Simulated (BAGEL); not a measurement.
# CH3GeO2 (SMILES O=[C](O)[GeH2]) at ROHF/6-31G(d) (density fitting with qzvpp-jkfit, spherical functions)

What is the energy change on altering one bond length of CH3GeO2 at ROHF/6-31G* (density fitting with qzvpp-jkfit, spherical functions)? 

The results are computed with BAGEL 1.2.2.

3 further runs of the same task are left out: 3 that didn't finish. Runs told in other sessions of the task aren't counted.

**1. Starting point**

CH3GeO2: 7 atoms, total charge 0, spin state doublet. SMILES: `O=[C](O)[GeH2]`. The shape comes from GFN2-xTB, which is rough for such elements, and wasn't checked as a minimum.

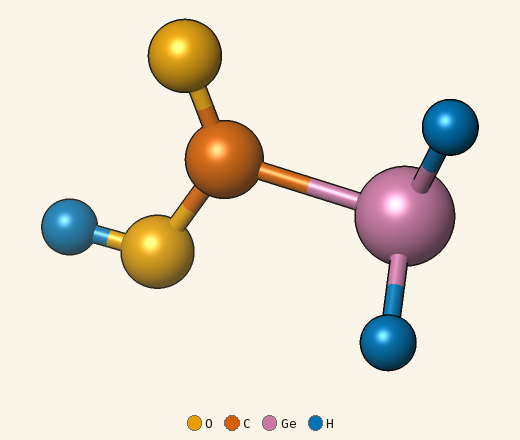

The structure, seen from a chosen angle (oxygen amber, carbon orange, germanium pink, hydrogen blue).

**2. A single-point energy at ROHF/6-31G(d) (density fitting with qzvpp-jkfit, spherical functions)**

Input file input.json:

```json
{ "bagel": [

{
  "title": "molecule",
  "basis": "6-31gs.json",
  "df_basis": "qzvpp-jkfit",
  "angstrom": true,
  "geometry": [
    { "atom": "O", "xyz": [       0.369280,      -0.177670,       1.678780 ] },
    { "atom": "C", "xyz": [       0.226560,      -0.370290,       0.504830 ] },
    { "atom": "O", "xyz": [       0.980300,      -1.163900,      -0.239600 ] },
    { "atom": "Ge", "xyz": [      -1.228880,       0.468290,      -0.609500 ] },
    { "atom": "H", "xyz": [       1.692150,      -1.589680,       0.273170 ] },
    { "atom": "H", "xyz": [      -1.592590,       1.744060,       0.190610 ] },
    { "atom": "H", "xyz": [      -0.446820,       1.089190,      -1.798290 ] }
  ]
},

{
  "title": "rohf",
  "charge": 0,
  "nopen": 1
},

{
  "title": "print",
  "file": "orbitals.molden",
  "orbitals": true
}

]}
```

The basis set 6-31G* is read from a file made from the Basis Set Exchange's data (not shown).

Command:

```sh
$ BAGEL_NUM_THREADS=1 BAGEL input.json > input.out
```

Standard output:

```text
* using 1 threads per process

  ===============================================================
  ===============================================================

  *** Geometry ***

  { "atom" : "O", "xyz" : [      0.697838,     -0.335748,      3.172434 ] },
  { "atom" : "C", "xyz" : [      0.428136,     -0.699747,      0.953990 ] },
  { "atom" : "O", "xyz" : [      1.852499,     -2.199452,     -0.452778 ] },
  { "atom" : "Ge", "xyz" : [     -2.322247,      0.884940,     -1.151788 ] },
  { "atom" : "H", "xyz" : [      3.197700,     -3.004060,      0.516216 ] },
  { "atom" : "H", "xyz" : [     -3.009559,      3.295796,      0.360201 ] },
  { "atom" : "H", "xyz" : [     -0.844367,      2.058271,     -3.398276 ] },

  Number of auxiliary basis functions:      549

  Since a DF basis is specified, we compute 2- and 3-index integrals:
    o Being stored without compression. Storage requirement is 0.028 GB

  Number of basis functions:       80
  Number of electrons      :       57

    * METHOD: MOLECULE                             0.34

  *** Open-shell HF ***

  === Nuclear Repulsion ===
   243.9223153922

      * DIIS with orbital gradients will be used.

  === ROHF iteration (6-31gs.json) ===
      0      -2264.12499914          0.04132934           0.18
      1      -2264.26655141          0.03047441           0.18
      2      -2264.31773459          0.02190622           0.18
      3      -2264.36777542          0.00186404           0.18
      4      -2264.36876028          0.00098173           0.18
      5      -2264.36918367          0.00034239           0.18
      6      -2264.36929150          0.00013914           0.18
      7      -2264.36932325          0.00005739           0.18
      8      -2264.36933084          0.00001403           0.18
      9      -2264.36933486          0.00000863           0.18
     10      -2264.36933482          0.00000383           0.18
     11      -2264.36933494          0.00000180           0.18
     12      -2264.36933483          0.00000094           0.18
     13      -2264.36933485          0.00000037           0.18
     14      -2264.36933484          0.00000016           0.17
     15      -2264.36933485          0.00000006           0.18
     16      -2264.36933486          0.00000003           0.18
     17      -2264.36933486          0.00000001           0.18
     18      -2264.36933486          0.00000001           0.18
    * SCF iteration converged.

    * S^2 (ROHF) is 0.7500

    * Permanent dipole moment:
           (    0.072775,     0.391497,     0.674157) a.u.

    * METHOD: ROHF                                 3.67

    * METHOD: PRINT                                0.02

  ===============================================================
```

Run time: 4.2 s. Hardware: 1 thread of Arm Neoverse V1, shared host; peak memory 0.13 GiB.

**3. The distorted shape at the same level**

Input file input.json:

```json
{ "bagel" : [

{
  "title" : "molecule",
  "basis" : "6-31gs.json",
  "df_basis" : "qzvpp-jkfit",
  "angstrom" : true,
  "geometry" : [
    { "atom" : "O", "xyz" : [       0.805741,      -1.708626,       0.718628 ] },
    { "atom" : "C", "xyz" : [       0.663021,      -1.901246,      -0.455322 ] },
    { "atom" : "O", "xyz" : [       1.416761,      -2.694856,      -1.199752 ] },
    { "atom" : "Ge", "xyz" : [      -0.792419,      -1.062666,      -1.569652 ] },
    { "atom" : "H", "xyz" : [       2.128611,      -3.120636,      -0.686982 ] },
    { "atom" : "H", "xyz" : [      -1.592590,       1.744060,       0.190610 ] },
    { "atom" : "H", "xyz" : [      -0.010359,      -0.441766,      -2.758442 ] }
  ]
},

{
  "title" : "rohf",
  "nopen" : 1
},

{
  "title" : "print",
  "file" : "orbitals.molden",
  "orbitals" : true
}

]}
```

The basis set 6-31G* is read from a file made from the Basis Set Exchange's data (not shown).

Command:

```sh
$ BAGEL_NUM_THREADS=1 BAGEL input.json > input.out
```

Standard output:

```text
* using 1 threads per process

  ===============================================================
  ===============================================================

  *** Geometry ***

  { "atom" : "O", "xyz" : [      1.522630,     -3.228835,      1.358010 ] },
  { "atom" : "C", "xyz" : [      1.252928,     -3.592834,     -0.860434 ] },
  { "atom" : "O", "xyz" : [      2.677290,     -5.092540,     -2.267203 ] },
  { "atom" : "Ge", "xyz" : [     -1.497455,     -2.008148,     -2.966212 ] },
  { "atom" : "H", "xyz" : [      4.022492,     -5.897147,     -1.298208 ] },
  { "atom" : "H", "xyz" : [     -3.009559,      3.295796,      0.360201 ] },
  { "atom" : "H", "xyz" : [     -0.019576,     -0.834817,     -5.212700 ] },

  Number of auxiliary basis functions:      549

  Since a DF basis is specified, we compute 2- and 3-index integrals:
    o Being stored without compression. Storage requirement is 0.028 GB

  Number of basis functions:       80
  Number of electrons      :       57

    * METHOD: MOLECULE                             0.34

  *** Open-shell HF ***

  === Nuclear Repulsion ===
   236.7688497797

      * DIIS with orbital gradients will be used.

  === ROHF iteration (6-31gs.json) ===
      0      -2263.99884215          0.04180864           0.18
      1      -2264.16292643          0.03118871           0.18
      2      -2264.22981264          0.02215218           0.18
      3      -2264.28282917          0.00224088           0.18
      4      -2264.28525199          0.00115723           0.18
      5      -2264.28581221          0.00026452           0.18
      6      -2264.28586658          0.00011998           0.18
      7      -2264.28587439          0.00006577           0.18
      8      -2264.28587741          0.00001795           0.18
      9      -2264.28587740          0.00001042           0.18
     10      -2264.28587741          0.00000583           0.18
     11      -2264.28587739          0.00000265           0.18
     12      -2264.28587740          0.00000154           0.18
     13      -2264.28587740          0.00000045           0.18
     14      -2264.28587741          0.00000016           0.18
     15      -2264.28587741          0.00000008           0.18
     16      -2264.28587741          0.00000004           0.18
     17      -2264.28587741          0.00000002           0.18
     18      -2264.28587741          0.00000001           0.18
    * SCF iteration converged.

    * S^2 (ROHF) is 0.7500

    * Permanent dipole moment:
           (   -0.386787,     0.161830,     0.691494) a.u.

    * METHOD: ROHF                                 3.69

    * METHOD: PRINT                                0.02

  ===============================================================
```

Run time: 4.2 s. Hardware: 1 thread of Arm Neoverse V1, shared host; peak memory 0.13 GiB.

**4. Outcome**

At ROHF/6-31G* (density fitting with qzvpp-jkfit, spherical functions):

| quantity | value |
| --- | --- |
| first shape: total energy | -2264.36933 Eh |
| first shape: dipole moment | 1.99 D |
| first shape: ⟨S²⟩ | 0.750 |
| distorted shape: total energy | -2264.28588 Eh |
| distorted shape: dipole moment | 2.06 D |
| distorted shape: ⟨S²⟩ | 0.750 |
| energy change with the Ge4–H6 bond stretched from 1.549 to 3.408 Å | 2.271 eV |

In words: With the Ge4–H6 bond stretched from 1.549 to 3.408 Å the energy rises by 2.27 eV (52 kcal/mol). The first shape isn't relaxed at this level, so the change isn't measured from a minimum.
